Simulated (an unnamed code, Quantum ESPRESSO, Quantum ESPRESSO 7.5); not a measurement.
**STM maps of graphene, 3×3 cell, one C replaced by N**

Aim: filled- and empty-state images of graphene, 3×3 cell, one C replaced by N in the Tersoff-Hamann picture.

Main program and level: Quantum ESPRESSO 7.5; plane-wave DFT, PBEsol, GBRV ultrasoft pseudopotentials (geometry and cross-check by the unnamed code with PAW datasets; geometry under PBE).

### Step 1. Starting point

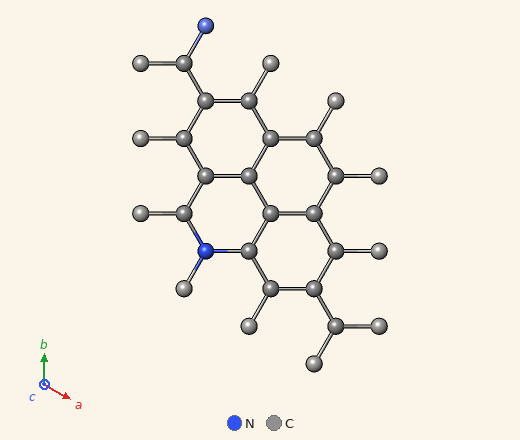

The cell as given, from above (nitrogen blue, carbon grey). Some periodic images of atoms are drawn too.

The cell holds 18 atoms: 1 N and 17 C. Cell: a = 7.401 Å, b = 7.401 Å, c = 15.000 Å, α = 90.0°, β = 90.0°, γ = 120.0°. It derives from C. Vacuum lies along c.

### Step 2. Geometry from the unnamed code

The geometry comes first, from a plane-wave PAW code, so that the later runs on this slab share one structure.

Input file input.yaml:

```yaml
crystal:
  lattice:
    - [7.401, 0.0, 0.0]
    - [-3.7005, 6.4094540134, 0.0]
    - [0.0, 0.0, 15.0]
  atoms:
    - { symbol: "N", position: [0.2222222222, 0.1111111111, 0.5], spin: 1.0 }
    - { symbol: C, position: [0.2222222222, 0.4444444444, 0.5] }
    - { symbol: C, position: [0.2222222222, 0.7777777778, 0.5] }
    - { symbol: C, position: [0.5555555556, 0.1111111111, 0.5] }
    - { symbol: C, position: [0.5555555556, 0.4444444444, 0.5] }
    - { symbol: C, position: [0.5555555556, 0.7777777778, 0.5] }
    - { symbol: C, position: [0.8888888889, 0.1111111111, 0.5] }
    - { symbol: C, position: [0.8888888889, 0.4444444444, 0.5] }
    - { symbol: C, position: [0.8888888889, 0.7777777778, 0.5] }
    - { symbol: C, position: [0.1111111111, 0.2222222222, 0.5] }
    - { symbol: C, position: [0.1111111111, 0.5555555556, 0.5] }
    - { symbol: C, position: [0.1111111111, 0.8888888889, 0.5] }
    - { symbol: C, position: [0.4444444444, 0.2222222222, 0.5] }
    - { symbol: C, position: [0.4444444444, 0.5555555556, 0.5] }
    - { symbol: C, position: [0.4444444444, 0.8888888889, 0.5] }
    - { symbol: C, position: [0.7777777778, 0.2222222222, 0.5] }
    - { symbol: C, position: [0.7777777778, 0.5555555556, 0.5] }
    - { symbol: C, position: [0.7777777778, 0.8888888889, 0.5] }
magnetization:
  spin_polarized: true
kpoints:
  mp_grid: { grid: [4, 4, 1] }
hamiltonian:
  xc: pbe
scf:
  occupations: { method: fermi_dirac, width: 0.05 }
  convergence: { dr2_threshold: 1.0e-08 }
relax:
  f_tol: 0.02
output:
  write_potential: true
  write_density: true
  volumetric_format: npy
```

Launch:

```console
$ dft run input.yaml --threads 4 --pin off --max-ram 8192MiB --backend cpu --events-out ev --progress --plain --runs-dir out
```

Numbers of over 12 decimals in the logs are rounded to 6 here.

Log:

```text
Engine: dft, aarch64-unknown-linux-gnu
Pseudopotentials: kind: paw
Pseudopotential: N, paw, valence charge 5, recommended cutoff 420 eV (normal), N.paw
Pseudopotential: C, paw, valence charge 4, recommended cutoff 420 eV (normal), C.paw
Functional definition: PBE
  parameter kappa = 0.804
  parameter beta = 0.066725
  exchange = pbe_x(kappa = kappa, mu = beta*pi^2/3)
  correlation = pbe_c(beta = beta)
Crystal: 18 atoms, lattice volume = 711.546 Å³
Basis set: ecut = 420 eV, 13875 PW (Γ), exchange–correlation on 100×100×216 points (8 copies of the dense FFT grid, shifted against one another)
Bands: 55, of which v1, the nominal top of the filled ones, is band 37 counted from 1 (36 counted from 0)
Symmetry: 12 space group operations
Space group: P-6m2 (ITA 187), of the structure as read, at distance tolerance 8.9e-5 Å
Magnetic group: BNS 187.209 (UNI 1439), of the structure as read, at distance tolerance 8.9e-5 Å
k-points: 4 of 16 (time reversal used)
Non-local potential: N, projectors of the file, l = 0: 2, l = 1: 2, l = 2: 1
Non-local potential: C, projectors of the file, l = 0: 2, l = 1: 2, l = 2: 1
PAW form: soft (Blöchl's): semilocal exchange-correlation on the pseudo side does not see the compensation charge
PAW one-centre angular grid: N, 110 points (default); XC on 64 Gauss nodes
PAW one-centre angular grid: C, 110 points (default); XC on 64 Gauss nodes
Initial density: superposition of atomic densities (neutral atoms: chi_scale 0, normalization atom)
Starting moments: Σ|m| = 1 μB on 1 of 18 sites
Initial wavefunctions: pseudopotential atomic-orbital guess
Functional: x = pbe(κ = 0.804, μ = 0.219515), c = pbe(β = 0.066725)
SCF iter   1: F=—  HF=-4658.209542 eV  |F-HF|=—  |Δ(HF+E_count)|=         —  Δρ=3.12e-2 (↑3.06e-2 ↓3.12e-2)  dr2=2.47e1  dr2_m=3.58e-1  M=0.186 μB ∫|m|=0.324 μB  β_m=0.30  ethr=3.10e-3  ⟨swp⟩=9.5  Hψ=2639  notcnv=0  defer=49
preconditioner: auto → LDOS  [metal: Δε(μ)=0.107 eV  Ē_g=15.970 eV  σ=0.050 eV  W_gap=0.49  n_scr=68 (ndim 8)  ℏωp=11.8 eV  f_vac=0.708  D(μ)=3.38/eV (n_scr^D=4)]
spin=Collinear: LDOS preconditioning applied to the charge; magnetization (m = ρ↑ − ρ↓) channel mixes plain (no charge-response kernel on spin).
SCF iter   2: F=—  HF=-4652.541998 eV  |F-HF|=—  |Δ(HF+E_count)|=    5.67e0  Δρ=2.01e-2 (↑1.98e-2 ↓2.01e-2)  dr2=1.04e1  dr2_m=2.07e-1  M=0.164 μB ∫|m|=0.274 μB  β_m=0.30  ethr=3.10e-3  ⟨swp⟩=2.4  Hψ=868  notcnv=0  defer=79
preconditioner: auto → Resta (q_TF=auto, 1.867 Å⁻¹)  ε∞=1.6  [insulator: Δε(μ)=0.119 eV  Ē_g=15.817 eV  σ=0.050 eV  W_gap=0.54  n_scr=68 (ndim 8)  ℏωp=11.9 eV  f_vac=0.718  D(μ)=3.03/eV (n_scr^D=4)  ε∞_Penn≈1.6  vacuum switching on, ρ_ref=1.8e-2 e/Å³]
spin=Collinear: Resta preconditioning applied to the charge; magnetization (m = ρ↑ − ρ↓) channel mixes plain (no charge-response kernel on spin).
SCF iter   3: F=—  HF=-4648.659788 eV  |F-HF|=—  |Δ(HF+E_count)|=    3.88e0  Δρ=5.59e-3 (↑5.59e-3 ↓5.07e-3)  dr2=1.29e-1  dr2_m=1.19e-1  M=0.174 μB ∫|m|=0.258 μB  β_m=0.30  ethr=3.10e-3  ⟨swp⟩=6.0  Hψ=1314  notcnv=0  defer=82
SCF iter   4: F=—  HF=-4648.783587 eV  |F-HF|=—  |Δ(HF+E_count)|=   1.24e-1  Δρ=3.88e-3 (↑3.67e-3 ↓3.88e-3)  dr2=4.05e-2  dr2_m=7.07e-2  M=0.147 μB ∫|m|=0.214 μB  β_m=0.30  ethr=1.76e-4  ⟨swp⟩=6.9  Hψ=1019  notcnv=0  defer=83
SCF iter   5: F=—  HF=-4648.868241 eV  |F-HF|=—  |Δ(HF+E_count)|=   8.47e-2  Δρ=2.65e-3 (↑2.65e-3 ↓2.50e-3)  dr2=6.24e-3  dr2_m=4.15e-2  M=0.122 μB ∫|m|=0.181 μB  β_m=0.30  ethr=5.55e-5  ⟨swp⟩=5.8  Hψ=854  notcnv=0  defer=82
SCF iter   6: F=—  HF=-4648.883415 eV  |F-HF|=—  |Δ(HF+E_count)|=   1.52e-2  Δρ=1.98e-3 (↑1.98e-3 ↓1.94e-3)  dr2=6.12e-4  dr2_m=2.49e-2  M=0.104 μB ∫|m|=0.154 μB  β_m=0.30  ethr=8.55e-6  ⟨swp⟩=4.6  Hψ=767  notcnv=0  defer=82
SCF iter   7: F=—  HF=-4648.890007 eV  |F-HF|=—  |Δ(HF+E_count)|=   6.59e-3  Δρ=1.53e-3 (↑1.51e-3 ↓1.53e-3)  dr2=9.02e-5  dr2_m=1.51e-2  M=0.088 μB ∫|m|=0.132 μB  β_m=0.30  ethr=8.39e-7  ⟨swp⟩=2.2  Hψ=773  notcnv=0  defer=83
Mixer restart at iter 7: flushing history
spin-set hold released at iteration 7 (site moments contracting): the magnetisation degrees of freedom join the quasi-Newton model from the next iteration; the mixer history was flushed
SCF iter   8: F=—  HF=-4648.894024 eV  |F-HF|=—  |Δ(HF+E_count)|=   4.02e-3  Δρ=1.20e-3 (↑1.19e-3 ↓1.20e-3)  dr2=3.87e-5  dr2_m=9.27e-3  M=0.074 μB ∫|m|=0.113 μB  β_m=0.60  ethr=1.24e-7  ⟨swp⟩=3.1  Hψ=848  notcnv=0  defer=83
SCF iter   9: F=—  HF=-4648.900542 eV  |F-HF|=—  |Δ(HF+E_count)|=   6.52e-3  Δρ=1.92e-4 (↑1.57e-4 ↓1.92e-4)  dr2=7.97e-5  dr2_m=1.91e-4  M=0.024 μB ∫|m|=0.041 μB  β_m=0.77  ethr=5.30e-8  ⟨swp⟩=4.0  Hψ=1153  notcnv=0  defer=83
SCF iter  10: F=—  HF=-4648.900787 eV  |F-HF|=—  |Δ(HF+E_count)|=   2.44e-4  Δρ=1.08e-4 (↑1.08e-4 ↓7.25e-5)  dr2=2.59e-4  dr2_m=2.77e-5  M=0.012 μB ∫|m|=0.023 μB  β_m=0.66  ethr=5.30e-8  ⟨swp⟩=3.0  Hψ=893  notcnv=0  defer=83
SCF iter  11: F=—  HF=-4648.900756 eV  |F-HF|=—  |Δ(HF+E_count)|=   3.05e-5  Δρ=4.31e-5 (↑4.12e-5 ↓4.31e-5)  dr2=8.90e-6  dr2_m=1.04e-5  M=0.008 μB ∫|m|=0.016 μB  β_m=0.81  ethr=5.30e-8  ⟨swp⟩=3.0  Hψ=797  notcnv=0  defer=83
SCF iter  12: F=—  HF=-4648.900772 eV  |F-HF|=—  |Δ(HF+E_count)|=   1.59e-5  Δρ=2.76e-5 (↑1.33e-5 ↓2.76e-5)  dr2=4.05e-6  dr2_m=2.02e-6  M=0.003 μB ∫|m|=0.008 μB  β_m=0.80  ethr=1.22e-8  ⟨swp⟩=2.1  Hψ=718  notcnv=0  defer=83
SCF iter  13: F=—  HF=-4648.900774 eV  |F-HF|=—  |Δ(HF+E_count)|=   2.15e-6  Δρ=1.59e-5 (↑1.59e-5 ↓8.08e-6)  dr2=9.56e-7  dr2_m=8.10e-7  M=0.002 μB ∫|m|=0.005 μB  β_m=0.89  ethr=5.54e-9  ⟨swp⟩=2.0  Hψ=648  notcnv=0  defer=83
SCF iter  14: F=—  HF=-4648.900776 eV  |F-HF|=—  |Δ(HF+E_count)|=   1.43e-6  Δρ=7.23e-6 (↑7.23e-6 ↓3.06e-6)  dr2=4.55e-7  dr2_m=1.18e-7  M=0.001 μB ∫|m|=0.002 μB  β_m=0.72  ethr=1.31e-9  ⟨swp⟩=2.0  Hψ=655  notcnv=0  defer=83
SCF iter  15: F=—  HF=-4648.900776 eV  |F-HF|=—  |Δ(HF+E_count)|=   1.45e-7  Δρ=1.51e-6 (↑1.51e-6 ↓1.40e-6)  dr2=6.05e-9  dr2_m=1.32e-8  M=0.000 μB ∫|m|=0.001 μB  β_m=0.82  ethr=1.37e-11  ⟨swp⟩=7.4  Hψ=2850  notcnv=0
SCF iter  16: F=—  HF=-4648.900776 eV  |F-HF|=—  |Δ(HF+E_count)|=   2.51e-8  Δρ=6.78e-7 (↑6.78e-7 ↓5.54e-7)  dr2=8.17e-9  dr2_m=1.10e-9  M=0.000 μB ∫|m|=0.000 μB  β_m=0.68  ethr=8.29e-12  ⟨swp⟩=8.2  Hψ=2439  notcnv=0
SCF iter  17: F=—  HF=-4648.900776 eV  |F-HF|=—  |Δ(HF+E_count)|=  8.47e-10  Δρ=3.28e-7 (↑2.83e-7 ↓3.28e-7)  dr2=6.24e-10  dr2_m=5.25e-10  M=-0.000 μB ∫|m|=0.000 μB  β_m=0.72  ethr=8.29e-12  ⟨swp⟩=7.6  Hψ=2259  notcnv=0
[...]
preconditioner: auto → Resta (q_TF=auto, 1.867 Å⁻¹)  ε∞=1.7  [insulator: Δε(μ)=0.234 eV  Ē_g=14.591 eV  σ=0.050 eV  W_gap=0.82  n_scr=68 (ndim 8)  ℏωp=11.9 eV  f_vac=0.737  D(μ)=2.47/eV (n_scr^D=2)  ε∞_Penn≈1.7  vacuum switching on, ρ_ref=1.5e-2 e/Å³]
spin=Collinear: Resta preconditioning applied to the charge; magnetization (m = ρ↑ − ρ↓) channel mixes plain (no charge-response kernel on spin).
SCF iter   2: F=—  HF=-4648.918185 eV  |F-HF|=—  |Δ(HF+E_count)|=   3.97e-4  Δρ=1.33e-4 (↑1.33e-4 ↓1.33e-4)  dr2=2.77e-4  dr2_m=5.44e-9  M=-0.000 μB ∫|m|=0.000 μB  β_m=0.38  ethr=2.37e-6  ⟨swp⟩=2.8  Hψ=757  notcnv=0  defer=81
SCF iter   3: F=—  HF=-4648.918114 eV  |F-HF|=—  |Δ(HF+E_count)|=   7.07e-5  Δρ=6.22e-5 (↑6.21e-5 ↓6.22e-5)  dr2=4.85e-5  dr2_m=4.84e-10  M=0.000 μB ∫|m|=0.000 μB  β_m=0.49  ethr=3.80e-7  ⟨swp⟩=2.4  Hψ=614  notcnv=0  defer=81
SCF iter   4: F=—  HF=-4648.918112 eV  |F-HF|=—  |Δ(HF+E_count)|=   2.50e-6  Δρ=1.45e-5 (↑1.45e-5 ↓1.45e-5)  dr2=5.73e-6  dr2_m=4.11e-10  M=0.000 μB ∫|m|=0.000 μB  β_m=0.47  ethr=6.64e-8  ⟨swp⟩=2.1  Hψ=629  notcnv=0  defer=81
SCF iter   5: F=—  HF=-4648.918110 eV  |F-HF|=—  |Δ(HF+E_count)|=   1.74e-6  Δρ=3.82e-6 (↑3.75e-6 ↓3.82e-6)  dr2=2.41e-7  dr2_m=1.04e-10  M=0.000 μB ∫|m|=0.000 μB  β_m=0.61  ethr=7.84e-9  ⟨swp⟩=2.0  Hψ=637  notcnv=0  defer=81
SCF iter   6: F=—  HF=-4648.918110 eV  |F-HF|=—  |Δ(HF+E_count)|=   4.88e-8  Δρ=1.20e-6 (↑1.17e-6 ↓1.20e-6)  dr2=3.81e-8  dr2_m=2.75e-11  M=0.000 μB ∫|m|=0.000 μB  β_m=0.54  ethr=3.30e-10  ⟨swp⟩=2.0  Hψ=651  notcnv=0  defer=81
SCF iter   7: F=-4648.918110 eV  HF=-4648.918110 eV  |F-HF|=2.57e-10  |Δ(HF+E_count)|=   5.61e-9  Δρ=3.88e-7 (↑3.64e-7 ↓3.88e-7)  dr2=2.25e-9  dr2_m=1.21e-11  M=0.000 μB ∫|m|=0.000 μB  ethr=1.37e-11  ⟨swp⟩=8.0  Hψ=2425  notcnv=0
the starting moments were not kept: the SCF closed with an absolute magnetisation of 6.6e-6 μB, where they sum to 1 μB in size (1 site). That is at most 0.1 of that sum. Measured as dr2_m measures the in/out step, that magnetisation stands 2.9e-12 eV from none, at or under the dr2_threshold of 1.0e-8 eV: it is no larger than a step whose dr2_m would equal this threshold.
SCF 3 converged in 7 iterations: F = -4648.918110 eV  dr2 = 2.25e-9
  greatest PAW one-centre occupation: 0.780 electrons in one spin orbital (limit 2), on the N atom at site 0 (counted from 0), in its partial waves of l = 0
relax step   3: F+E_penalty+E_count = -4648.91811020 eV  Δ(F+E_penalty+E_count) = -2.874e-3 eV  max|allowed force component| = 5.994e-3 eV/Å  Δτ_max = 0.0033 Å  (7 SCF iters, accepted)
NSCF: frozen V_eff on 4 k-points
the search or the solves at the SCF's close seem to have found levels that the self-consistency loop had missed (the run counts 6). By its estimate they hold under 1e-12 electrons; where the run keeps them, the occupations were computed again with them
WARN: The output density's exchange-correlation potential varies sharply where the density is thin. Do not read a vacuum level from v_tot or v_xc, or from such a field of the output density. On a cell that repeats whose density bears no net charge and no dipole along the vacuum's axis use v_es (v_loc + v_h of the components); under efield.dipole_correction with no amplitude use v_es + v_field, which holds any externa [...]
SCF converged after 7 iterations
Magnetization: 0.0000 μB (36.5000 up, 36.5000 down)
Absolute magnetization: 0.0000 μB (∫|ρ↑−ρ↓|, with the PAW one-centre terms)
Spin contamination: 0.0000 ħ² per cell (⟨S²⟩ above its minimum at these occupations)
Per-site moments (μB) at R_I (Å): [(7.251220921928301e-8, 0.584839), (-1.1866811221968952e-7, 0.586447), (-1.186681122173113e-7, 0.586447), (-1.1866811220804545e-7, 0.586447), (-1.1866811221923035e-7, 0.586447), (-6.990994209812835e-8, 0.587133), (-1.1866811220560543e-7, 0.586447), (5.762053557311918e-7, 0.586153), (-1.1866811221518622e-7, 0.586447), (2.2957405645549626e-7, 0.584839), (-2.2401211454245988e-7, 0.586153), (2.2957405645862578e-7, 0.584839), (2.2957405646057377e-7, 0.584839), (2.075857336059681e-7, 0.586810), (2.0758573362180114e-7, 0.586810), (-2.2401211452366242e-7, 0.586153), (-2.2401211453763653e-7, 0.586153), (2.0758573362595108e-7, 0.586810)]
Free energy (F): -4648.918110 eV
Harris-Foulkes:  -4648.918110 eV  (|F-HF|=2.57e-10)
Internal energy: -4648.894700 eV  (E = F + TS)
E sigma→0 (E₀):  -4648.906405 eV
Entropy (-TS):   -0.023410 eV (-1.301 meV/atom)
Fermi energy:    -0.805217 eV
--- Per-component energies (eV) ---
  E_band       = -810.314133
  E_kinetic    = 1673.354502
  E_local      = -21966.752997  (includes V_loc(G=0)·N_el)
  E_nonlocal   = 507.192921
  E_hartree    = 10096.647646
  E_xc         = -872.947488
  E_vxc        = -1082.532008  (∫ρ·V_xc dr)
  E_paw        = -1816.231329  (= ΣΔE_a)
  E_vpaw       = -134.872130  (= ΣTr[D̂ρ^β])
  E_aug_tail   = 0.000237  (compensation charges beyond the density's cutoff)
  E_ewald      = 7729.841807
  E_smearing   = -0.023410  (= −TS)
  E_closure    = -0.000000  (closes the sum)
  Σ components = -4648.918110   (vs F -4648.918110, Δ=0.00e0)
--- Forces (eV/Å), atoms counted from 1 ---
  atom   1  N      0.00000000    -0.00000000     0.00000000
  atom   2  C      0.00599376     0.00077274     0.00000000
  atom   3  C      0.00366609     0.00480438     0.00000000
  atom   4  C     -0.00232767    -0.00557712     0.00000000
  atom   5  C     -0.00599376     0.00077274     0.00000000
  atom   6  C      0.00000000    -0.00000000     0.00000000
  atom   7  C      0.00232767    -0.00557712     0.00000000
  atom   8  C     -0.00000000    -0.00000000     0.00000000
  atom   9  C     -0.00366609     0.00480438     0.00000000
  atom  10  C     -0.00317178     0.00183123    -0.00000000
  atom  11  C     -0.00343405    -0.00198265    -0.00000000
  atom  12  C      0.00000000    -0.00366246    -0.00000000
  atom  13  C      0.00317178     0.00183123    -0.00000000
  atom  14  C     -0.00000000    -0.00369899    -0.00000000
  atom  15  C     -0.00320342     0.00184949    -0.00000000
  atom  16  C     -0.00000000     0.00396530    -0.00000000
  atom  17  C      0.00343405    -0.00198265    -0.00000000
  atom  18  C      0.00320342     0.00184949    -0.00000000
  max |Σ_I F_I| component: 2.65e-17 eV/Å
--- Band table (eV; the first three rows and the last of 8) ---
  k-point 0 ↑: bands = [... 33 lower, -5.0469, -2.5093, -1.8157, -1.8157, -1.7404, 1.5107, 1.9617, 2.4348, ... 14 higher]
  k-point 1 ↑: bands = [... 33 lower, -5.0039, -3.4646, -3.1222, -0.9208, -0.4909, 0.7615, 1.6764, 1.7340, ... 14 higher]
  k-point 2 ↑: bands = [... 33 lower, -4.4863, -4.3175, -4.0620, -0.5353, 0.2537, 0.6290, 0.7708, 0.8252, ... 14 higher]
  k-point 3 ↓: bands = [... 33 lower, -4.4080, -4.1380, -3.6446, -0.6871, -0.1133, 0.2052, 0.8874, 2.1780, ... 14 higher]
--- Relaxed structure (3 steps of the walk, 3 accepted, 0 SCFs on fresh bases) ---
  F+E_penalty+E_count = -4648.91811020 eV   max|allowed force component| = 5.994e-3 eV/Å
  atoms:
    - { symbol: N, position: [0.222222, 0.111111, 0.500000] }
    - { symbol: C, position: [0.222576, 0.443524, 0.500000] }
    - { symbol: C, position: [0.222576, 0.779052, 0.500000] }
    - { symbol: C, position: [0.554281, 0.110757, 0.500000] }
    - { symbol: C, position: [0.554281, 0.443524, 0.500000] }
    - { symbol: C, position: [0.555556, 0.777778, 0.500000] }
    - { symbol: C, position: [0.889809, 0.110757, 0.500000] }
    - { symbol: C, position: [0.888889, 0.444444, 0.500000] }
    - { symbol: C, position: [0.889809, 0.779052, 0.500000] }
    - { symbol: C, position: [0.111621, 0.221713, 0.500000] }
    - { symbol: C, position: [0.110589, 0.555294, 0.500000] }
    - { symbol: C, position: [0.111621, 0.889908, 0.500000] }
    - { symbol: C, position: [0.443425, 0.221713, 0.500000] }
    - { symbol: C, position: [0.444520, 0.555707, 0.500000] }
    - { symbol: C, position: [0.444520, 0.888813, 0.500000] }
    - { symbol: C, position: [0.778039, 0.222744, 0.500000] }
    - { symbol: C, position: [0.778039, 0.555294, 0.500000] }
    - { symbol: C, position: [0.777626, 0.888813, 0.500000] }
```

The job ended after 23 s (4 threads of Arm Neoverse V2, shared host; peak memory 1.2 GiB).

Step by step:

```tsv
step	energy less that of the first step (eV)	largest force component (eV/Å)
1	0.0000	0.5482
2	-0.0145	0.2185
3	-0.0173	0.0060
```

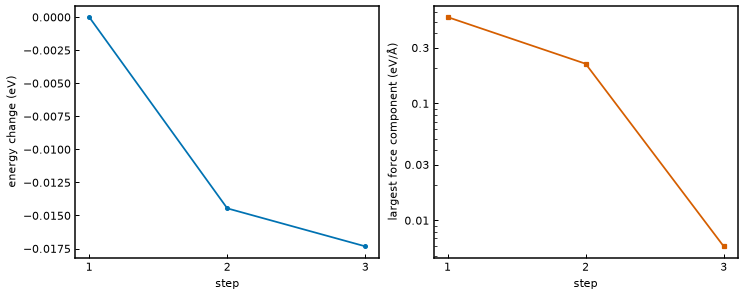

Energy and largest force along the relaxation.

Final coordinates:

```cif
data_structure
_symmetry_space_group_name_H-M 'P 1'
_symmetry_Int_Tables_number 1
_cell_length_a 7.4010
_cell_length_b 7.4010
_cell_length_c 15.0000
_cell_angle_alpha 90.000
_cell_angle_beta 90.000
_cell_angle_gamma 120.000
_cell_volume 711.55
loop_
_atom_site_label
_atom_site_type_symbol
_atom_site_fract_x
_atom_site_fract_y
_atom_site_fract_z
_atom_site_occupancy
N1 N 0.22222 0.11111 0.50000 1
C2 C 0.22258 0.44352 0.50000 1
C3 C 0.22258 0.77905 0.50000 1
C4 C 0.55428 0.11076 0.50000 1
C5 C 0.55428 0.44352 0.50000 1
C6 C 0.55556 0.77778 0.50000 1
C7 C 0.88981 0.11076 0.50000 1
C8 C 0.88889 0.44444 0.50000 1
C9 C 0.88981 0.77905 0.50000 1
C10 C 0.11162 0.22171 0.50000 1
C11 C 0.11059 0.55529 0.50000 1
C12 C 0.11162 0.88991 0.50000 1
C13 C 0.44343 0.22171 0.50000 1
C14 C 0.44452 0.55571 0.50000 1
C15 C 0.44452 0.88881 0.50000 1
C16 C 0.77804 0.22274 0.50000 1
C17 C 0.77804 0.55529 0.50000 1
C18 C 0.77763 0.88881 0.50000 1
```

Numbers from this step:

- free energy: -4648.9181 eV
- energy at zero smearing: -4648.9064 eV
- smearing term TS: 0.02341 eV
- Fermi energy: -0.8052 eV
- symmetry operations: 12

(Continued in part 2 of 4.)

[Logs are printed without paths, hosts, clocks, repeated set-up lines and the standing remarks that a program may print on its own settings, such as how far it seeks lower states.]

[Hosts, paths, dates, database ids (printed as entryN), source tags and the programs' standing remarks are cut or masked in the printed files.]

[Maps of the electrostatic potential energy from the unnamed code leave out the sawtooth potential of an applied field or a dipole correction, so their vacuum need not be flat; planar profiles and work functions include it.]
